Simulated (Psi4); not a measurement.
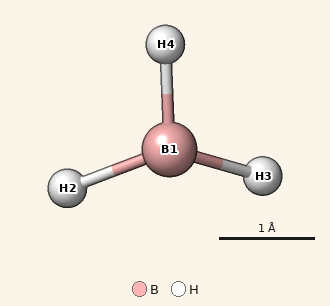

**Figure 1.** The structure as given in the input (ball-and-stick view, seen at a tilt; atoms are numbered from 1 in the order of the input). Bond lengths as drawn: B–H 1.13 to 1.25 Å.

BH$_{3}$ (charge −1): property calculation (part 1 of 2)

- system: BH$_{3}$, charge −1, multiplicity 2, SMILES [BH3-]
- method: OLCCD/cc-pwCVDZ, UHF (Psi4 1.11)

A bond length was changed on purpose from its optimised value.

Input (input.in)
```
memory 1600 MB

molecule molecule1 {
  -1 2
  B
  H 1 1.25351
  H 1 1.253579 2 111.51224
  H 1 1.1286 2 111.527 3 125.32625
  symmetry c1
}

set reference uhf
set scf_type direct
set cc_type conv

result, w = energy("olccd/cc-pwCVDZ", return_wfn=True)
oeprop(w, "MAYER_INDICES", "NO_OCCUPATIONS", "MULTIPOLE(3)", title="OLCCD")
print_variables()
```

Command:
```bash
psi4 input.in input.out -n 1
```

Output
```
Psi4 1.11 release

   => Loading Basis Set <=

    Name: CC-PWCVDZ
    Role: ORBITAL
    Keyword: BASIS

         ---------------------------------------------------------
                                   SCF
                              UHF Reference
                        1 Threads,   1525 MiB Core
         ---------------------------------------------------------

  ==> Geometry <==

    Molecular point group: c1
    Full point group: C1

    Geometry (in Angstrom), charge = -1, multiplicity = 2:

       Center              X                  Y                   Z               Mass
    ------------   -----------------  -----------------  -----------------  -----------------
         B           -0.061517845846    -0.040160184407    -0.027269410686    11.009305360000
         H           -0.061517845846    -0.040160184407     1.226240589314     1.007825032230
         H           -0.061517845846     1.126093564422    -0.486956807275     1.007825032230
         H            0.795045939846    -0.647230510651    -0.441397482706     1.007825032230

  Running in c1 symmetry.

  Rotational constants: A =      7.66093  B =      6.82015  C =      4.15465 [cm^-1]
  Rotational constants: A = 229669.00747  B = 204462.82466  C = 124553.22762 [MHz]
  Nuclear repulsion =    7.358348415928000

  Charge       = -1
  Multiplicity = 2
  Electrons    = 9
  Nalpha       = 5
  Nbeta        = 4

  ==> Algorithm <==

  SCF Algorithm Type is DIRECT.
  DIIS enabled.
  MOM disabled.
  Fractional occupation disabled.
  Guess Type is SAD.
  Energy threshold   = 1.00e-08
  Density threshold  = 1.00e-08
  Integral threshold = 1.00e-12

  ==> Primary Basis <==

  Basis Set: CC-PWCVDZ
    Blend: CC-PWCVDZ
    Number of shells: 17
    Number of basis functions: 33
    Number of Cartesian functions: 34
    Spherical Harmonics?: true
    Max angular momentum: 2

   => Loading Basis Set <=

    Name: (CC-PWCVDZ AUX)
    Role: JKFIT
    Keyword: DF_BASIS_SCF

  Starting with a DF guess...

  ==> Integral Setup <==

  DFHelper Memory: AOs need 0.001 GiB; user supplied 1.118 GiB.
  SCF_SUBTYPE=INCORE selected. In-core MEM_DF algorithm will be used.
  Using in-core AOs.

  ==> MemDFJK: Density-Fitted J/K Matrices <==

    J tasked:                   Yes
    K tasked:                   Yes
    wK tasked:                   No
    Memory [MiB]:              1144
    Algorithm:                 Core
    Schwarz Cutoff:           1E-12
    Mask sparsity (%):       0.0000
    Fitting Condition:        1E-10

   => Auxiliary Basis Set <=

  Basis Set: (CC-PWCVDZ AUX)
    Blend: CC-PVDZ-JKFIT
    Number of shells: 51
    Number of basis functions: 139
    Number of Cartesian functions: 156
    Spherical Harmonics?: true
    Max angular momentum: 3

  Minimum eigenvalue in the overlap matrix is 1.2819587782E-02.
  Reciprocal condition number of the overlap matrix is 3.0692412656E-03.
    Using symmetric orthogonalization.

  ==> Pre-Iterations <==

  SCF Guess: Superposition of Atomic Densities via on-the-fly atomic UHF (no occupation information).

   -------------------------
    Irrep   Nso     Nmo
   -------------------------
     A         33      33
   -------------------------
    Total      33      33
   -------------------------

  ==> Iterations <==

                           Total Energy        Delta E     RMS |[F,P]|

   @DF-UHF iter SAD:   -25.67571607542619   -2.56757e+01   0.00000e+00
   @DF-UHF iter   1:   -26.28855418147875   -6.12838e-01   7.35162e-03 ADIIS/DIIS
   @DF-UHF iter   2:   -26.33663109319457   -4.80769e-02   2.07176e-03 ADIIS/DIIS
   @DF-UHF iter   3:   -26.33999780410699   -3.36671e-03   4.62776e-04 ADIIS/DIIS
   @DF-UHF iter   4:   -26.34040953645139   -4.11732e-04   1.18697e-04 ADIIS/DIIS
   @DF-UHF iter   5:   -26.34044277432011   -3.32379e-05   4.85446e-05 DIIS
   @DF-UHF iter   6:   -26.34044930787994   -6.53356e-06   1.68296e-05 DIIS
   @DF-UHF iter   7:   -26.34045015883479   -8.50955e-07   5.30348e-06 DIIS
   @DF-UHF iter   8:   -26.34045024476675   -8.59320e-08   1.91798e-06 DIIS
   @DF-UHF iter   9:   -26.34045025633192   -1.15652e-08   4.04034e-07 DIIS
   @DF-UHF iter  10:   -26.34045025675660   -4.24681e-10   7.82188e-08 DIIS
   @DF-UHF iter  11:   -26.34045025677284   -1.62359e-11   2.01403e-08 DIIS
   @DF-UHF iter  12:   -26.34045025677401   -1.16884e-12   5.28830e-09 DIIS

  DF guess converged.

  ==> DirectJK: Integral-Direct J/K Matrices <==

    J tasked:                  Yes
    K tasked:                  Yes
    wK tasked:                  No
    Integrals threads:           1
    Screening Type:           CSAM
    Screening Cutoff:        1E-12
    Incremental Fock:           No

   @UHF iter  13:   -26.34045117106906   -2.63405e+01   3.40676e-06 DIIS
   @UHF iter  14:   -26.34045118380435   -1.27353e-08   9.16443e-07 DIIS
   @UHF iter  15:   -26.34045118544876   -1.64441e-09   2.70470e-07 DIIS
   @UHF iter  16:   -26.34045118559774   -1.48987e-10   7.73718e-08 DIIS
   @UHF iter  17:   -26.34045118560841   -1.06652e-11   2.83973e-08 DIIS
   @UHF iter  18:   -26.34045118561004   -1.63425e-12   8.47177e-09 DIIS
  Energy and wave function converged.

  ==> Post-Iterations <==

   @Spin Contamination Metric:   6.699206942E-03
   @S^2 Expected:                7.500000000E-01
   @S^2 Observed:                7.566992069E-01
   @S   Expected:                5.000000000E-01
   @S   Observed:                5.000000000E-01

    Orbital Energies [Eh]
    ---------------------

    Alpha Occupied:

       1A     -7.300445     2A     -0.439892     3A     -0.199842
       4A     -0.183082     5A     -0.016996

    Alpha Virtual:

       6A      0.467790     7A      0.473496     8A      0.485252
       9A      0.650802    10A      0.667991    11A      0.703407
      12A      0.801105    13A      1.029615    14A      1.048532
      15A      1.119818    16A      1.119869    17A      1.125544
      18A      1.418434    19A      1.733167    20A      1.803511
      21A      1.878430    22A      2.040132    23A      2.060499
      24A      2.241457    25A      2.506971    26A      2.558293
      27A      2.722145    28A      2.736383    29A      2.936938
      30A      7.203016    31A      7.803466    32A      7.873249
      33A     10.591434

    Beta Occupied:

       1A     -7.287737     2A     -0.393176     3A     -0.191898
       4A     -0.176720

    Beta Virtual:

       5A      0.371610     6A      0.483687     7A      0.490930
       8A      0.501598     9A      0.660799    10A      0.677614
      11A      0.782616    12A      0.872579    13A      1.042156
      14A      1.064338    15A      1.148091    16A      1.171110
      17A      1.174837    18A      1.460632    19A      1.742433
      20A      1.811369    21A      1.876250    22A      2.052642
      23A      2.074121    24A      2.247992    25A      2.512850
      26A      2.564697    27A      2.725415    28A      2.739734
      29A      2.941170    30A      7.231139    31A      7.810358
      32A      7.880426    33A     10.604266

    Final Occupation by Irrep:
              A
    DOCC [     4 ]
    SOCC [     1 ]
    NA   [     5 ]
    NB   [     4 ]

  @UHF Final Energy:   -26.34045118561004

   => Energetics <=

    Nuclear Repulsion Energy =              7.3583484159279999
    One-Electron Energy =                 -51.2078103753721265
    Two-Electron Energy =                  17.5090107738340848
    Total Energy =                        -26.3404511856100427

  UHF NO Occupations:
  HONO-2 :    3  A 1.9992604
  HONO-1 :    4  A 1.9979850
  HONO-0 :    5  A 1.0000000
  LUNO+0 :    6  A 0.0020150
  LUNO+1 :    7  A 0.0007396
  LUNO+2 :    8  A 0.0005971
  LUNO+3 :    9  A 0.0000004

Computation Completed

Properties will be evaluated at   0.000000,   0.000000,   0.000000 [a0]

Properties computed using the SCF density matrix

 Multipole Moments:

 ------------------------------------------------------------------------------------
     Multipole            Electronic (a.u.)      Nuclear  (a.u.)        Total (a.u.)
 ------------------------------------------------------------------------------------

 L = 1.  Multiply by 2.5417464519 to convert [e a0] to [Debye]
 Dipole X            :         -0.5450094            0.6886559            0.1436466
 Dipole Y            :         -0.5048825            0.4495695           -0.0553130
 Dipole Z            :         -0.3426778            0.3052649           -0.0374129
 Magnitude           :                                                    0.1584096

 ------------------------------------------------------------------------------------

	total time  =          0 seconds =       0.00 minutes
 MINTS: Wrapper to libmints.

   Calculation information:
      Number of threads:                 1
      Number of atoms:                   4
      Number of AO shells:              17
      Number of SO shells:              17
      Number of primitives:             39
      Number of atomic orbitals:        34
      Number of basis functions:        33

      Number of irreps:                  1
      Integral cutoff                 1.00e-12
      Number of functions per irrep: [  33 ]

 OEINTS: Overlap, kinetic, potential, dipole, and quadrupole integrals
         stored in file 35.

      Computing two-electron integrals...done
      Computed 107341 non-zero two-electron integrals.
        Stored in file 33.

  Module OCC Options:
  ----------------------------------------------------------------------------
  ACTIVE                        => (empty)
  BASIS_RELATIVISTIC            => (empty)
  BENCH                         => (empty)
  CACHELEVEL                    => (empty)
  CCL_ENERGY                    => (empty)
  CC_MAXITER                    => (empty)
  CC_TYPE                       => CONV            !
  CEPA_OS_SCALE                 => (empty)
  CEPA_SOS_SCALE                => (empty)
  CEPA_SS_SCALE                 => (empty)
  CEPA_TYPE                     => (empty)
  CI_TYPE                       => (empty)
  CUBEPROP_BASIS_FUNCTIONS      => (empty)
  CUBEPROP_FILEPATH             => (empty)
  CUBEPROP_ISOCONTOUR_THRESHOLD => (empty)
  CUBEPROP_ORBITALS             => (empty)
  CUBEPROP_TASKS                => (empty)
  CUBIC_BASIS_TOLERANCE         => (empty)
  CUBIC_BLOCK_MAX_POINTS        => (empty)
  CUBIC_GRID_OVERAGE            => (empty)
  CUBIC_GRID_SPACING            => (empty)
  CUTOFF                        => (empty)
  DDX                           => (empty)
  DEBUG                         => (empty)
  DERTYPE                       => (empty)
  DF_BASIS_CC                   => (empty)
  DIE_IF_NOT_CONVERGED          => (empty)
  DIIS_MAX_VECS                 => (empty)
  DIIS_MIN_VECS                 => (empty)
  DKH_ORDER                     => (empty)
  DOCC                          => (empty)
  DO_DIIS                       => (empty)
  DO_LEVEL_SHIFT                => (empty)
  DO_SCS                        => (empty)
  DO_SOS                        => (empty)
  E3_SCALE                      => (empty)
  EA_POLES                      => (empty)
  EKT_EA                        => (empty)
  EKT_IP                        => (empty)
  EP_EA_POLES                   => (empty)
  EP_IP_POLES                   => (empty)
  EP_MAXITER                    => (empty)
  EXTERNAL_POTENTIAL_SYMMETRY   => (empty)
  E_CONVERGENCE                 => 1e-06           !
  FREEZE_CORE                   => (empty)
  FREEZE_CORE_POLICY            => (empty)
  FROZEN_DOCC                   => (empty)
  FROZEN_UOCC                   => (empty)
  INTEGRAL_PACKAGE              => (empty)
  IP_POLES                      => (empty)
  LEVEL_SHIFT                   => (empty)
  LITERAL_CFOUR                 => (empty)
  LS_THC_BASIS_TOLERANCE        => (empty)
  LS_THC_DF                     => (empty)
  LS_THC_PRUNING_SCHEME         => (empty)
  LS_THC_RADIAL_POINTS          => (empty)
  LS_THC_SPHERICAL_POINTS       => (empty)
  LS_THC_S_EPSILON              => (empty)
  LS_THC_WEIGHTS_TOLERANCE      => (empty)
  MAT_NUM_COLUMN_PRINT          => (empty)
  MAX_MOGRAD_CONVERGENCE        => (empty)
  MAX_RADIAL_MOMENT             => (empty)
  MBIS_D_CONVERGENCE            => (empty)
  MBIS_MAXITER                  => (empty)
  MBIS_PRUNING_SCHEME           => (empty)
  MBIS_RADIAL_POINTS            => (empty)
  MBIS_SPHERICAL_POINTS         => (empty)
  MOGRAD_DAMPING                => (empty)
  MOLDEN_WITH_VIRTUAL           => (empty)
  MO_MAXITER                    => (empty)
  MO_READ                       => (empty)
  MO_STEP_MAX                   => (empty)
  MO_WRITE                      => (empty)
  MP2_OS_SCALE                  => (empty)
  MP2_SOS_SCALE                 => (empty)
  MP2_SOS_SCALE2                => (empty)
  MP2_SS_SCALE                  => (empty)
  MP2_TYPE                      => (empty)
  MP_TYPE                       => (empty)
  NAT_ORBS                      => (empty)
  NUM_FROZEN_DOCC               => (empty)
  NUM_FROZEN_UOCC               => (empty)
  NUM_GPUS                      => (empty)
  OCC_ORBS_PRINT                => (empty)
  OEPROP                        => (empty)
  OPT_METHOD                    => (empty)
  ORBITAL_OPTIMIZER_PACKAGE     => (empty)
  ORB_OPT                       => TRUE            !
  ORB_RESP_SOLVER               => (empty)
  ORTH_TYPE                     => (empty)
  OS_SCALE                      => (empty)
  PARENT_SYMMETRY               => (empty)
  PCG_BETA_TYPE                 => (empty)
  PCG_CONVERGENCE               => (empty)
  PCG_MAXITER                   => (empty)
  PCM                           => (empty)
  PE                            => (empty)
  PRINT                         => (empty)
  PRINT_NOONS                   => (empty)
  PROPERTIES                    => (empty)
  PROPERTIES_ORIGIN             => (empty)
  PUREAM                        => (empty)
  QC_MODULE                     => (empty)
  RAS1                          => (empty)
  RAS2                          => (empty)
```

Cost: the Psi4 run behind this (4 atoms in its input) took 4.5 s of wall time on one thread of Intel Xeon Platinum 8488C (Sapphire Rapids). The host was shared with other jobs.
